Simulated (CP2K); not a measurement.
# Acetyl fluoride: F 1s absorption

Acetyl fluoride (C₂H₃FO) as a free molecule: its F 1s excitations, computed by linear-response time-dependent DFT in CP2K (PBE with 45 % exact exchange, aug-cc-pVDZ basis) at a relaxed geometry; the core level is corrected by the GW2X method. Each line is drawn as a Gaussian of 0.6 eV full width. The dashed line marks the ionisation threshold.

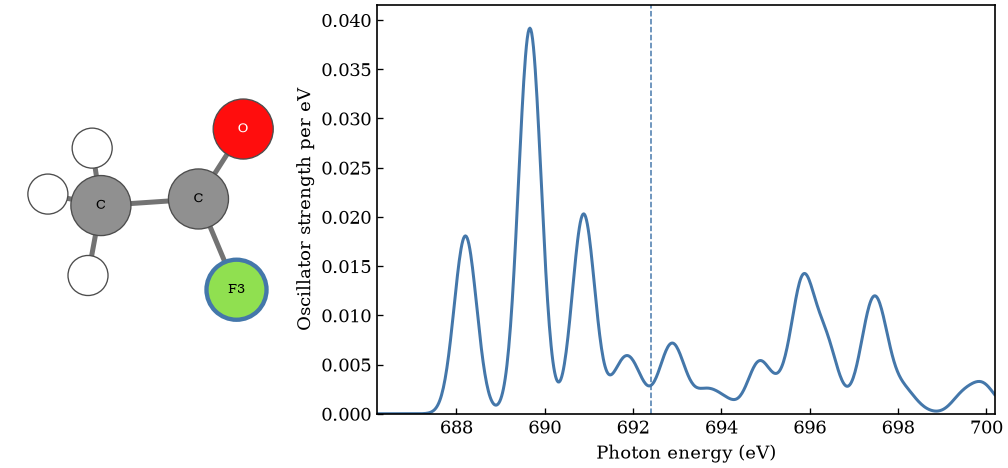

The first maximum lies at 688.2 eV, 4.2 eV below the threshold at 692.4 eV. Measured lines are widened by vibrations, which aren't included, and lines and thresholds may lie up to about 3 eV away. Above the threshold the continuum is cut into single lines by the finite basis, so their positions mean little.

Run time: 12 s on 2 threads of Arm Neoverse V1, shared host (CP2K, core-level spectrum, PBEh(45%), all-electron, C2H3FO, 7 atoms, basis aug-cc-pVDZ).
